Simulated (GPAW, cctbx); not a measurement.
# Structure factors of CsCdCl₃ by PBE, LDA and r²SCAN

CsCdCl₃ (space group Pm3̄m, No. 221); a = 5.314 Å. The same cell was run with PBE, LDA and r²SCAN in GPAW, and the bars show how far three structure factors of the conventional cell lie from those by PBE. The cell and the atoms were relaxed with PBE first. Core electrons are frozen as in free atoms, for r²SCAN as in those by PBE.

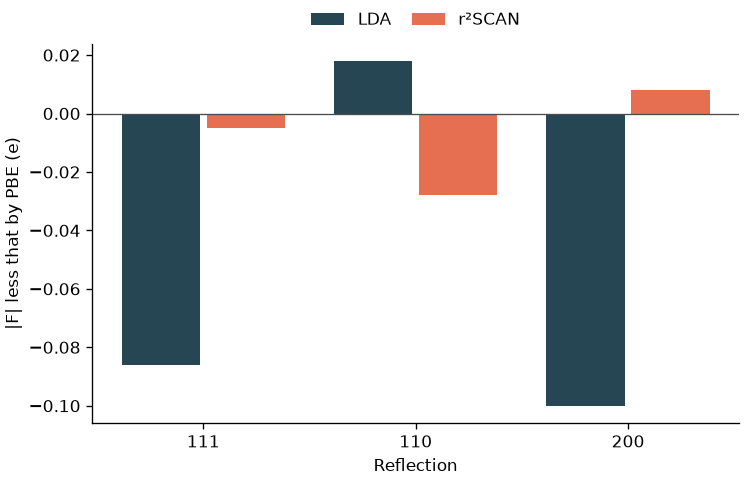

| functional | F(111) (e) | F(110) (e) | F(200) (e) |
| --- | --- | --- | --- |
| PBE | 45.343 | 76.847 | 121.644 |
| LDA | 45.257 | 76.865 | 121.544 |
| r²SCAN | 45.338 | 76.819 | 121.652 |

The largest difference is −0.100 e, by LDA on 200. For comparison, bonding itself changes |F| of 200 by 0.234 e with PBE, so the functional matters on that scale. Whether CsCdCl₃ takes this structure at room conditions isn't tested here.

Values given without a source come from calculations.

What the underlying runs cost (CsCdCl3), on shared hosts:

| program | run | level | atoms | k-mesh | cutoff | hardware | runs | wall time |
| --- | --- | --- | --- | --- | --- | --- | --- | --- |
| GPAW | SCF and density | PBE | 5 | 4×4×4 | 450 eV | 4 MPI ranks of AMD EPYC 7B13 (Zen 3) | 1 | 9.5 s |
| cctbx | structure factors | – | – | – | – | 1 thread of AMD EPYC 7B13 (Zen 3) | 3 | 0.3 to 0.36 s each |
| GPAW | SCF and density | LDA | 5 | 4×4×4 | 450 eV | 4 MPI ranks of AMD EPYC 7B13 (Zen 3) | 1 | 8.8 s |
| GPAW | SCF and density | r2SCAN | 5 | 4×4×4 | 450 eV | 4 MPI ranks of AMD EPYC 7B13 (Zen 3) | 1 | 47 s |

Each time is that of one step. Some steps read the files of earlier runs, which need not all be listed here.
